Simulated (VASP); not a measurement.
# Bands of 1T-SnS₂ monolayer along high-symmetry lines

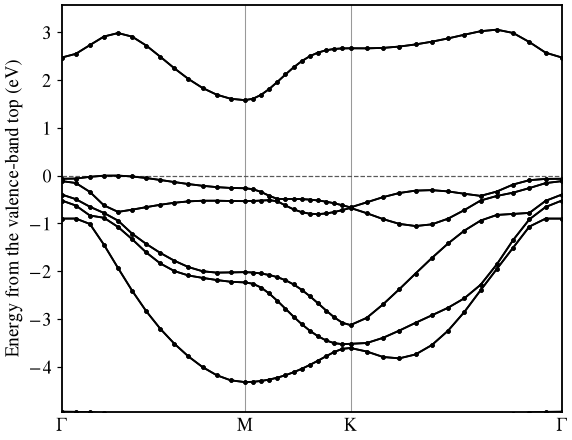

1T-SnS₂ monolayer; a = 3.661 Å in the plane. These bands were computed with PBE and spin–orbit coupling in VASP (a plane-wave cutoff of 350 eV and 9 × 9 × 1 k-points). Dots are the computed points. Zero is the top of the valence band.

Along this path the valence-band top lies between Γ and M (about 31 % of the way from Γ) and the conduction-band bottom at M. That makes an indirect gap of 1.58 eV. Vertical transitions start at 1.84 eV, at M. The top valence bands (5 of them) reach down to −4.3 eV. PBE as a rule gives too small a gap, so the measured one is probably larger.

| point | highest filled (eV) | lowest empty (eV) | difference (eV) |
| --- | --- | --- | --- |
| Γ | −0.07 | 2.47 | 2.54 |
| M | −0.26 | 1.58 | 1.84 |
| K | −0.67 | 2.66 | 3.33 |

Cost of the run (VASP, SCF and bands, PBE+D3(BJ), spin-orbit, SnS2, 3 atoms, k-mesh 9×9×1, cutoff 350 eV): 39 s of wall time on 4 MPI ranks of Intel Xeon 6975P-C (Granite Rapids), shared host.
